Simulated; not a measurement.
# Run report: Cr, single-point calculation

The run: single-point calculation of Cr (Im-3m, 1 atom in the cell). Method and program: DFT PBE, scalar-relativistic, plane waves, PAW, spin-polarised.

It belongs to a series of runs on one base structure; here: states of the whole zone by energy, transport at constant relaxation time. Figures and captions count atoms from 1; the log counts them from 0 in places.

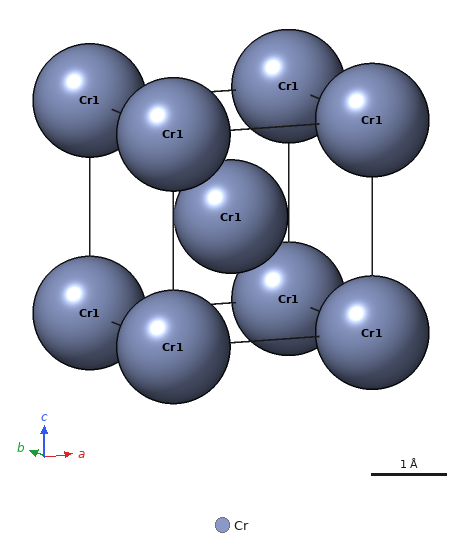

**Figure 1.** The structure (spheres-only view of the cell 2 times as large as that of the calculation, set on its symmetry axes, seen slightly off an axis; atoms are numbered from 1 in the order of the input). An atom can appear more than once, as a periodic image.

The input
```yaml
crystal:
  lattice:
    - [-1.4399985532, 1.4399985532, 1.4399985532]
    - [1.4399985532, -1.4399985532, 1.4399985532]
    - [1.4399985532, 1.4399985532, -1.4399985532]
  atoms:
    - { symbol: Cr, position: [0.0, 0.0, 0.0], spin: 0.05 }
basis:
  ecutwfc: 420
  ecutrho_ratio: 4
kpoints:
  mp_grid: { grid: [16, 16, 16] }
hamiltonian:
  xc: pbe
scf:
  occupations: { method: gaussian, width: 0.05 }
  lower_state_search: "off"
output:
  forces: true
  stress: true
  eigenvalues: true
  populations: true
  states_by_energy: { minimum_broadening: 0.05 }
magnetization:
  spin_polarized: true
checkpoint:
  read: start.run
  write: ck
  compress: false
  write_wavefunctions: false
  write_every: 100000
```

Command:
```bash
dft run input.yaml --threads 4 --pin off --max-ram 9216MiB --backend cpu --events-out ev --progress --plain --runs-dir out
```

Output
```
Engine: dft, aarch64-unknown-linux-gnu
Pseudopotentials: kind: paw
Pseudopotential: Cr, paw, valence charge 14, recommended cutoff 420 eV (normal), Cr.paw
Functional definition: PBE
  parameter kappa = 0.804
  parameter beta = 0.06672455060314922
  exchange = pbe_x(kappa = kappa, mu = beta*pi^2/3)
  correlation = pbe_c(beta = beta)
Crystal: 1 atoms, lattice volume = 11.944 Å³
Basis set: ecut = 420 eV, 225 PW (Γ), exchange–correlation on 36×36×36 points (8 copies of the dense FFT grid, shifted against one another)
Bands: 12, of which v1, the nominal top of the filled ones, is band 7 counted from 1 (6 counted from 0)
Symmetry: 48 space group operations
Space group: Im-3m (ITA 229), of the structure as read, at distance tolerance 2.3e-5 Å
Magnetic group: BNS 229.140 (UNI 1642), of the structure as read, at distance tolerance 2.3e-5 Å
k-points: 145 of 4096
Non-local potential: Cr, projectors of the file, l = 0: 3, l = 1: 2, l = 2: 3, l = 3: 1
PAW form: soft (Blöchl's): semilocal exchange-correlation on the pseudo side does not see the compensation charge
PAW one-centre angular grid: Cr, 590 points (default); XC on 64 Gauss nodes
Initial density: read from a saved state, or passed on in memory by an earlier SCF of this step, an earlier step, the calling program or the single point that the run made first
Starting moments: Σ|m| = 0.05 μB on 1 of 1 site; this step starts from the density that it was given
Initial wavefunctions: pseudopotential atomic-orbital guess
Functional: x = pbe(κ = 0.804, μ = 0.2195149727645171), c = pbe(β = 0.06672455060314922)
iter 1 solved again at ethr=6.19e-9 eV; its pass at ethr=3.10e-3 eV (dr2=8.67e-7 eV) is discarded
SCF iter   1: F=—  HF=-3377.728303 eV  |F-HF|=—  |Δ(HF+E_count)|=         —  Δρ=5.20e-8 (↑3.33e-8 ↓5.20e-8)  dr2=3.60e-14  dr2_m=1.72e-13  M=0.000 μB ∫|m|=0.000 μB  β_m=0.30  ethr=6.19e-9  ⟨swp⟩=2.6  Hψ=25155  notcnv=0
eigensolver tolerance schedule: the retry pair's looser diagonalisation over-reported the residual by 24068686.38 of it (diagonalisation noise at an unbounded share of the residual, at the tolerance the schedule requests for it); recorded, not acted on — ethr = c·dr2/N_el stays at c = 1.0e-1
preconditioner: auto → none  [metal: Δε(μ)=0.027 eV  Ē_g=9.289 eV  σ=0.050 eV  W_gap=0.30  n_scr=0 (ndim 8)  ℏωp=26.3 eV  f_vac=0.000  D(μ)=0.88/eV (n_scr^D=12)]
SCF iter   2: F=-3377.728303 eV  HF=-3377.728303 eV  |F-HF|=9.09e-13  |Δ(HF+E_count)|=  3.82e-10  Δρ=8.29e-8 (↑3.24e-8 ↓8.29e-8)  dr2=7.23e-13  dr2_m=1.19e-13  M=0.000 μB ∫|m|=0.000 μB  ethr=1.00e-12  ⟨swp⟩=2.8  Hψ=7798  notcnv=0
WARN: the starting moments were not kept: the SCF closed with an absolute magnetisation of 3.6e-7 μB, where they sum to 0.05 μB in size (1 site). That is at most 0.1 of that sum. Measured as dr2_m measures the in/out step, that magnetisation stands 1.1e-13 eV from none, at or under the dr2_threshold of 1.0e-7 eV: it is no larger than a step whose dr2_m would equal this threshold. The system may hold no moment; this SCF shows only that its start led to no more than that. This SCF took its magnetisation from a saved state (the deck's checkpoint.read, a session's seed or a resume), or from the single point or search that the run made first, and not from the starting moments. Where the run's atoms have moved since that state, how it is taken is a key of its own (checkpoint.density_extrapolation: follow_atoms, where typed, takes the whole of its magnetisation to them with its atoms, but for some exceptions; the density_extrapolation keyword of a session's seed is the same key). To be rid of a resumed run's state, run its deck in a fresh run directory. To be rid of the state of a single point that the run made first, give starting moments in the input or, where a deck that gives them still makes one, type scf.lower_state_search: off. To try another start, run it without that state.
SCF 1 converged in 2 iterations: F = -3377.728303 eV  dr2 = 7.23e-13
  greatest PAW one-centre occupation: 1.000 electrons in one spin orbital (limit 2), on the Cr atom at site 0 (counted from 0), in its partial waves of l = 0
NSCF: frozen V_eff on 8 k-points
SCF converged after 2 iterations
Magnetization: 0.0000 μB (7.0000 up, 7.0000 down)
Absolute magnetization: 0.0000 μB (∫|ρ↑−ρ↓|, with the PAW one-centre terms)
Spin contamination: 0.0000 ħ² per cell (⟨S²⟩ above its minimum at these occupations)
Per-site moments (μB) at R_I (Å): [(2.8727602216001864e-7, 1.0288371459993306)]
Free energy (F): -3377.728303 eV
Harris-Foulkes:  -3377.728303 eV  (|F-HF|=9.09e-13)
Internal energy: -3377.727205 eV  (E = F + TS)
E sigma→0 (E₀):  -3377.727754 eV
Entropy (-TS):   -0.001097 eV (-1.097 meV/atom)
Fermi energy:    18.664817 eV
--- Per-component energies (eV) ---
  E_band       = -154.508034
  E_kinetic    = 342.433362
  E_local      = -1203.469678  (includes V_loc(G=0)·N_el)
  E_nonlocal   = 78.079877
  E_hartree    = 522.779996
  E_xc         = -139.939572
  E_vxc        = -178.531983  (∫ρ·V_xc dr)
  E_paw        = -1194.429291  (= ΣΔE_a)
  E_vpaw       = -238.579945  (= ΣTr[D̂ρ^β])
  E_aug_tail   = 0.000380  (compensation charges beyond the density's cutoff)
  E_ewald      = -1783.182280
  E_smearing   = -0.001097  (= −TS)
  E_closure    = 0.000000  (closes the sum)
  Σ components = -3377.728303   (vs F -3377.728303, Δ=0.00e0)
--- Forces (eV/Å), atoms counted from 1 ---
  atom   1  Cr    -0.00000000     0.00000000    -0.00000000
  max |Σ_I F_I| component: 1.29e-29 eV/Å
--- Stress (GPa, compression-positive) ---
       -8.045955       0.000000       0.000000
       -0.000000      -8.045955       0.000000
       -0.000000      -0.000000      -8.045955
  P = ⅓ Tr σ = -8.0460 GPa (-80.460 kbar)
--- Band table (eV; the first three rows and the last of 290) ---
  k-point 0 ↑: bands = ["-53.1906", "-24.0224", "-24.0224", "-24.0224", "10.9207", "17.8263", "17.8263", "17.8263", "19.8063", "19.8063", "40.7168", "40.7168"]
  k-point 1 ↑: bands = ["-53.1837", "-24.0553", "-24.0326", "-24.0226", "11.0872", "17.7629", "17.8159", "17.9381", "19.7357", "19.8110", "40.2538", "40.6483"]
  k-point 2 ↑: bands = ["-53.1641", "-24.1481", "-24.0616", "-24.0231", "11.5699", "17.5859", "17.7626", "18.2641", "19.5814", "19.8273", "39.0085", "40.2914"]
  k-point 144 ↓: bands = ["-52.8813", "-24.5951", "-24.5951", "-24.5951", "14.5681", "14.5681", "21.0476", "21.0476", "21.0476", "28.9694", "28.9694", "28.9694"]
--- Löwdin populations: 1 site ---
  site symbol       q [e]    m [muB]
     0     Cr     13.8993     0.0000
  spilling = 0.007194 (of n_electrons = 14.000000)
```

File populations.tsv
```
# site	symbol	l	j	q_up	q_dn
# orbitals = lowdin
# n_electrons = 14.000000
# spilling = 0.007194
0	Cr	0_3S	-	0.991666	0.991666
0	Cr	0_4S	-	0.368589	0.368589
0	Cr	1_3P	-	2.995697	2.995697
0	Cr	2_3D	-	2.593687	2.593687
```

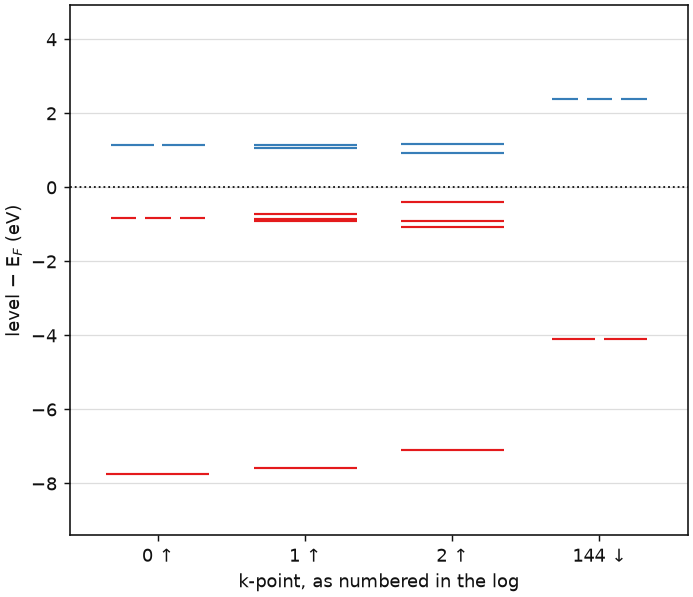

**Figure 2.** Kohn–Sham levels near the Fermi level (dotted) at the few k-points that the log prints; levels within 0.02 eV of each other stand side by side. The system is metallic on the full mesh.

Summary

```json
{"quantity": "outcome", "value": "converged"}
{"quantity": "space group (tolerance 0.01 Å)", "value": "Im-3m (229)"}
{"quantity": "electrons treated", "value": "14"}
{"quantity": "free energy", "value": "−3377.7283 eV"}
{"quantity": "Fermi energy", "value": "18.665 eV"}
{"quantity": "gap on the k-point mesh", "value": "none (metallic)"}
{"quantity": "net moment of the cell", "value": "0.00 μB"}
{"quantity": "integrated absolute moment", "value": "0.00 μB"}
{"quantity": "pressure", "value": "−8.05 GPa"}
{"quantity": "largest force (length of the vector)", "value": "under 0.001 eV/Å"}
{"quantity": "hardware", "value": "4 threads of Arm Neoverse V1, 24 GiB of memory available, shared host"}
{"quantity": "wall time", "value": "65 s (CPU time 4 min)"}
{"quantity": "peak memory", "value": "0.92 GiB"}
```

Notes

Warnings of the run: some starting moments were not kept; the state was not tested for a lower one. The cell is under a tension of 8.0 GPa at this level, so it is not at its equilibrium volume.
